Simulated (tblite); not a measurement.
**CH$_{9}$ClSi$_{3}$: geometry relaxation (part 1 of 2)**

- system: CH$_{9}$ClSi$_{3}$, SMILES [SiH3]C([SiH3])[SiH2]Cl
- method: GFN2-xTB geometry optimisation, gas phase (tblite 0.8.0)

It belongs to a series of runs on one base structure; here: constitutional isomer.

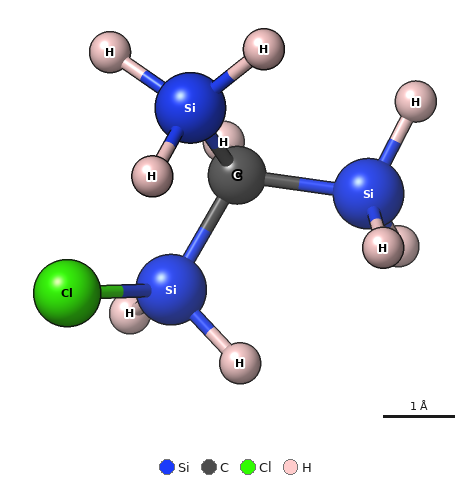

The input geometry (ball-and-stick view, seen at a tilt).

Input file
```
{"job": {"kind": "relax", "xc": "GFN2-xTB", "basis": "xTB"}, "charge": 0, "multiplicity": 1}
Si    -1.536200     0.744400     0.063400
C      0.100600     0.131400    -0.590600
Si     1.522000     1.039000     0.246800
Si     0.112100    -1.692500    -0.188800
Cl    -1.703400    -2.338700     0.664100
H     -2.492300     0.620600    -1.046700
H     -1.438000     2.114600     0.587100
H     -1.972200    -0.179200     1.112400
H      0.215300     0.235800    -1.664700
H      1.420400     0.758800     1.675600
H      1.442200     2.462800    -0.087000
H      2.742600     0.501800    -0.315600
H      0.453900    -2.511800    -1.330800
H      1.132400    -1.887500     0.852700
```

The first line tells a small driver script what to run in tblite; the rest is the geometry in Å.

Hardware: 1 CPU thread, shared host.

Command:
```bash
OMP_NUM_THREADS=1 python <driver script> task.json out
```

What the program printed
```
step      E/eV     max force
  0    -448.41267    1.519
  1    -448.50283    1.318
  2    -448.66122    0.697
  3    -448.71812    0.921
  4    -448.83184    0.808
  5    -448.87486    0.341
  6    -448.89120    0.337
  7    -448.90417    0.326
  8    -448.91644    0.328
  9    -448.92880    0.315
 10    -448.94499    0.426
 11    -448.96242    0.390
 12    -448.97360    0.219
 13    -448.97831    0.142
 14    -448.98069    0.097
 15    -448.98313    0.132
 16    -448.98700    0.166
 17    -448.99117    0.171
 18    -448.99419    0.172
 19    -448.99584    0.120
 20    -448.99700    0.123
 21    -448.99833    0.138
 22    -448.99969    0.106
 23    -449.00062    0.069
 24    -449.00120    0.050
 25    -449.00180    0.084
 26    -449.00255    0.105
 27    -449.00330    0.089
 28    -449.00390    0.054
 29    -449.00446    0.067
 30    -449.00525    0.090
 31    -449.00653    0.125
 32    -449.00829    0.132
 33    -449.01012    0.115
 34    -449.01181    0.102
 35    -449.01391    0.131
 36    -449.01732    0.219
 37    -449.02186    0.253
 38    -449.02636    0.225
 39    -449.02922    0.119
 40    -449.03020    0.121
 41    -449.03145    0.118
 42    -449.03319    0.127
 43    -449.03554    0.124
 44    -449.03770    0.096
 45    -449.03897    0.076
 46    -449.03968    0.057
 47    -449.04031    0.064
 48    -449.04114    0.077
 49    -449.04213    0.096
 50    -449.04296    0.078
 51    -449.04345    0.042
 52    -449.04375    0.039
 53    -449.04404    0.049
 54    -449.04458    0.072
 55    -449.04545    0.098
 56    -449.04653    0.114
 57    -449.04741    0.107
 58    -449.04807    0.062
 59    -449.04862    0.051
 60    -449.04901    0.040
 61    -449.04933    0.053
 62    -449.04971    0.057
 63    -449.05021    0.053
 64    -449.05072    0.049
 65    -449.05109    0.038
 66    -449.05131    0.037
 67    -449.05149    0.039
 68    -449.05172    0.048
 69    -449.05194    0.030
 70    -449.05212    0.032
 71    -449.05225    0.038
 72    -449.05254    0.047
 73    -449.05295    0.058
 74    -449.05351    0.054
 75    -449.05402    0.042
 76    -449.05443    0.047
 77    -449.05477    0.053
 78    -449.05524    0.080
 79    -449.05588    0.093
 80    -449.05738    0.095
 81    -449.06072    0.209
 82    -449.06269    0.252
 83    -449.06772    0.139
 84    -449.06895    0.118
 85    -449.07088    0.103
 86    -449.07280    0.128
 87    -449.07501    0.117
 88    -449.07773    0.155
 89    -449.08101    0.161
 90    -449.08011    0.232
 91    -449.08455    0.169
 92    -449.08566    0.057
 93    -449.08665    0.073
 94    -449.08731    0.056
 95    -449.08780    0.048
 96    -449.08851    0.052
 97    -449.08924    0.052
 98    -449.09011    0.079
 99    -449.09083    0.061
100    -449.09129    0.047
101    -449.09148    0.033
102    -449.09158    0.028
103    -449.09173    0.025
104    -449.09204    0.036
105    -449.09254    0.050
106    -449.09304    0.054
107    -449.09338    0.040
108    -449.09352    0.024
109    -449.09358    0.018
110    -449.09366    0.018
111    -449.09374    0.023
112    -449.09384    0.025
113    -449.09392    0.028
114    -449.09400    0.023
115    -449.09406    0.015
116    -449.09411    0.016
117    -449.09413    0.012
118    -449.09415    0.007
```

Trajectory as extended XYZ (Å, eV, eV/Å), 16 of the 119 frames kept, from step=0 to step=118
```
14
Properties=species:S:1:pos:R:3:forces:R:3 step=0 energy=-448.41267
Si   -1.5362    0.7444    0.0634   -1.0580   0.7070   0.0410
C     0.1006    0.1314   -0.5906    0.2370  -0.1660  -0.1200
Si    1.5220    1.0390    0.2468    0.0320   0.2120   0.0090
Si    0.1121   -1.6925   -0.1888   -0.0550  -0.9280   0.7470
Cl   -1.7034   -2.3387    0.6641    1.0800  -0.8240  -0.6790
H    -2.4923    0.6206   -1.0467   -0.0260   0.1410   0.0640
H    -1.4380    2.1146    0.5871   -0.0600  -0.1070  -0.1130
H    -1.9722   -0.1792    1.1124   -0.1270   1.1190   0.2110
H     0.2153    0.2358   -1.6647   -0.2010   0.2130  -0.1220
H     1.4204    0.7588    1.6756    0.1110   0.1530   0.0730
H     1.4422    2.4628   -0.0870    0.0170   0.0080   0.1160
H     2.7426    0.5018   -0.3156    0.4080  -0.0930  -0.0420
H     0.4539   -2.5118   -1.3308   -0.1650  -0.2130  -0.2060
H     1.1324   -1.8875    0.8527   -0.1930  -0.2220   0.0220
14
Properties=species:S:1:pos:R:3:forces:R:3 step=8 energy=-448.91644
Si   -1.6096    0.8230    0.0352   -0.0610   0.0570   0.0630
C     0.0655    0.0949   -0.5421   -0.1030  -0.0910   0.0520
Si    1.5355    1.0247    0.2271    0.0530   0.0210   0.0570
Si    0.1932   -1.7720   -0.1779   -0.2060  -0.2510   0.0460
Cl   -1.5249   -2.6305    0.5234    0.1310   0.1280  -0.0760
H    -2.5710    0.6890   -1.0726    0.0990   0.0920   0.1620
H    -1.4644    2.1981    0.5298    0.0070   0.0610  -0.2760
H    -2.0667    0.1114    1.2213   -0.1090  -0.0950   0.0450
H     0.1306    0.2438   -1.6229   -0.0280  -0.0540   0.0070
H     1.4771    0.8272    1.6709    0.0650   0.0050   0.1210
H     1.4523    2.4552   -0.0524   -0.0070   0.0730  -0.0740
H     2.8065    0.5097   -0.2934   -0.0300  -0.0100  -0.0160
H     0.4290   -2.5751   -1.3821    0.1740   0.1270   0.0490
H     1.1461   -2.0000    0.9136    0.0160  -0.0630  -0.1590
14
Properties=species:S:1:pos:R:3:forces:R:3 step=16 energy=-448.98700
Si   -1.6235    0.8408    0.0763   -0.1060   0.0510  -0.0400
C     0.0368    0.0576   -0.4789    0.0160   0.1600   0.0430
Si    1.5248    1.0168    0.2477    0.0820   0.0260   0.0430
Si    0.1970   -1.8140   -0.1814   -0.0900  -0.0850   0.0550
Cl   -1.5160   -2.6805    0.4787    0.0570   0.0720  -0.0570
H    -2.5872    0.7398   -1.0291    0.0330  -0.0560   0.0600
H    -1.4567    2.2713    0.3758    0.0350  -0.0950  -0.0180
H    -2.1455    0.1656    1.2641    0.0280   0.0700  -0.0110
H     0.0834    0.2119   -1.5611    0.0170  -0.0090   0.0010
H     1.5334    0.8587    1.7072    0.0050   0.0160  -0.0720
H     1.4444    2.4489   -0.0797   -0.0370  -0.1310  -0.0030
H     2.7936    0.5033   -0.2962   -0.1260   0.0000   0.0180
H     0.5313   -2.5375   -1.4062    0.0420   0.0280  -0.0450
H     1.1835   -2.0833    0.8606    0.0450  -0.0460   0.0260
14
Properties=species:S:1:pos:R:3:forces:R:3 step=24 energy=-449.00120
Si   -1.6405    0.8490    0.0746   -0.0130   0.0010   0.0170
C     0.0241    0.0586   -0.4431    0.0350   0.0180  -0.0290
Si    1.5191    1.0063    0.2654    0.0290   0.0340   0.0100
Si    0.2100   -1.8140   -0.1749   -0.0050  -0.0500   0.0000
Cl   -1.5128   -2.6723    0.4348   -0.0440  -0.0050  -0.0030
H    -2.6097    0.7044   -1.0160    0.0110  -0.0380   0.0170
H    -1.4315    2.2777    0.3272   -0.0170   0.0160  -0.0260
H    -2.1601    0.2351    1.2919    0.0010   0.0000   0.0450
H     0.0843    0.2094   -1.5249    0.0030   0.0160  -0.0410
H     1.5585    0.8760    1.7218    0.0020  -0.0020   0.0050
H     1.4157    2.4199   -0.1005    0.0050   0.0180   0.0040
H     2.7599    0.4740   -0.3073   -0.0100  -0.0190   0.0090
H     0.5795   -2.4869   -1.4192    0.0090  -0.0020  -0.0490
H     1.2028   -2.1376    0.8479   -0.0050   0.0130   0.0390
14
Properties=species:S:1:pos:R:3:forces:R:3 step=31 energy=-449.00653
Si   -1.6338    0.8408    0.0878   -0.0540  -0.0340  -0.0080
C     0.0306    0.0617   -0.4459    0.0530  -0.0380   0.0120
Si    1.5224    1.0125    0.2709   -0.0500  -0.0080  -0.0180
Si    0.2104   -1.8180   -0.1857    0.0980   0.0510   0.0240
Cl   -1.5259   -2.6602    0.4018   -0.0620  -0.0270  -0.0120
H    -2.6080    0.6467   -0.9893   -0.0200  -0.0360   0.0120
H    -1.4448    2.2788    0.2855   -0.0030   0.0530  -0.0120
H    -2.1499    0.2713    1.3323    0.0650   0.0030  -0.0140
H     0.0927    0.2190   -1.5292   -0.0280   0.0140   0.0470
H     1.5685    0.8846    1.7272   -0.0130   0.0040   0.0090
H     1.4153    2.4261   -0.0999    0.0330  -0.0200   0.0120
H     2.7461    0.4486   -0.3011    0.0610   0.0130  -0.0100
H     0.5935   -2.4674   -1.4430   -0.0020  -0.0020   0.0520
H     1.1822   -2.1451    0.8666   -0.0790   0.0270  -0.0930
14
Properties=species:S:1:pos:R:3:forces:R:3 step=39 energy=-449.02922
Si   -1.6377    0.8210    0.1193    0.0680   0.0110   0.0030
C     0.0452    0.0885   -0.4276   -0.0570   0.0020  -0.0450
Si    1.5527    1.0131    0.2865   -0.0660  -0.0250   0.0070
Si    0.1820   -1.7969   -0.2314    0.0080   0.0170   0.0480
Cl   -1.6067   -2.6255    0.2183   -0.0230  -0.0060  -0.0450
H    -2.6387    0.3605   -0.8508   -0.0220   0.0660   0.0970
H    -1.5325    2.2868    0.0758   -0.0580  -0.0850  -0.0080
H    -1.9819    0.3942    1.4782    0.0200   0.0400  -0.0710
H     0.0774    0.2765   -1.5056    0.0440   0.0300  -0.0370
H     1.5752    0.9210    1.7454    0.0020  -0.0450   0.0300
H     1.4868    2.4285   -0.0806    0.0110   0.0080  -0.0430
H     2.7718    0.4154   -0.2672    0.0110   0.0270   0.0100
H     0.6506   -2.4318   -1.4634   -0.0050  -0.0020  -0.0020
H     1.0551   -2.1518    0.8810    0.0670  -0.0390   0.0570
14
Properties=species:S:1:pos:R:3:forces:R:3 step=47 energy=-449.04031
Si   -1.6322    0.8179    0.1285    0.0380   0.0020  -0.0010
C     0.0473    0.0955   -0.4351   -0.0120   0.0070   0.0150
Si    1.5515    1.0087    0.3005   -0.0110   0.0050  -0.0180
Si    0.1796   -1.7919   -0.2319    0.0190   0.0210  -0.0220
Cl   -1.6341   -2.6211    0.1005   -0.0110  -0.0090   0.0160
H    -2.6800    0.2744   -0.7354   -0.0490   0.0180   0.0070
H    -1.5998    2.2736   -0.0340    0.0020   0.0120   0.0100
H    -1.8973    0.4794    1.5262    0.0200   0.0150   0.0000
H     0.0888    0.3025   -1.5105    0.0150  -0.0500   0.0180
H     1.5767    0.9127    1.7598   -0.0320  -0.0230   0.0040
H     1.5202    2.4174   -0.0929   -0.0380   0.0420   0.0020
H     2.7793    0.4213   -0.2407    0.0330  -0.0400  -0.0050
H     0.6782   -2.4125   -1.4571    0.0510  -0.0170  -0.0350
H     1.0210   -2.1784    0.8999   -0.0250   0.0180   0.0080
14
Properties=species:S:1:pos:R:3:forces:R:3 step=55 energy=-449.04545
Si   -1.6317    0.8223    0.1290    0.0790   0.0550  -0.0200
C     0.0443    0.0940   -0.4438    0.0180  -0.0090  -0.0030
Si    1.5502    1.0046    0.2963    0.0070   0.0020   0.0020
Si    0.1861   -1.7925   -0.2414   -0.0540  -0.0330  -0.0420
Cl   -1.6344   -2.6328    0.0513    0.0380   0.0110  -0.0080
H    -2.7194    0.2617   -0.6717   -0.0110  -0.0040  -0.0080
H    -1.6177    2.2759   -0.0690    0.0210  -0.0170  -0.0090
H    -1.8372    0.5345    1.5457   -0.0030  -0.0180   0.0470
H     0.0963    0.2909   -1.5198   -0.0330  -0.0010  -0.0080
H     1.5504    0.8963    1.7569   -0.0090  -0.0090  -0.0240
H     1.5092    2.4187   -0.0874   -0.0090  -0.0210   0.0060
H     2.7908    0.4134   -0.2267   -0.0680   0.0170   0.0160
H     0.7216   -2.4104   -1.4573    0.0210   0.0170   0.0330
H     0.9907   -2.1772    0.9156    0.0050   0.0100   0.0170
14
Properties=species:S:1:pos:R:3:forces:R:3 step=63 energy=-449.05021
Si   -1.6138    0.8383    0.1393   -0.0270  -0.0250   0.0230
C     0.0359    0.0850   -0.4669   -0.0110   0.0000   0.0210
Si    1.5310    0.9942    0.2923    0.0210   0.0050  -0.0110
Si    0.1874   -1.7979   -0.2522   -0.0430  -0.0250  -0.0110
Cl   -1.6274   -2.6623   -0.0086    0.0380   0.0140  -0.0340
H    -2.7384    0.2635   -0.6013    0.0140   0.0020   0.0080
H    -1.5969    2.2825   -0.1113    0.0150   0.0030   0.0080
H    -1.7691    0.5877    1.5740    0.0010   0.0090  -0.0300
H     0.0692    0.2808   -1.5439    0.0180   0.0060   0.0230
H     1.5106    0.8759    1.7522   -0.0020  -0.0120  -0.0260
H     1.4850    2.4109   -0.0747    0.0020   0.0060  -0.0100
H     2.7769    0.4097   -0.2171   -0.0230   0.0070  -0.0010
H     0.7936   -2.4044   -1.4394   -0.0080   0.0010   0.0140
H     0.9554   -2.1644    0.9352    0.0060   0.0090   0.0260
```

Cost: the GFN2-xTB geometry optimisation behind this (14 atoms in its input) took 0.96 s on one thread of Arm Neoverse V1, with a peak memory of 0.18 GiB. The machine was shared, so the time is rough.
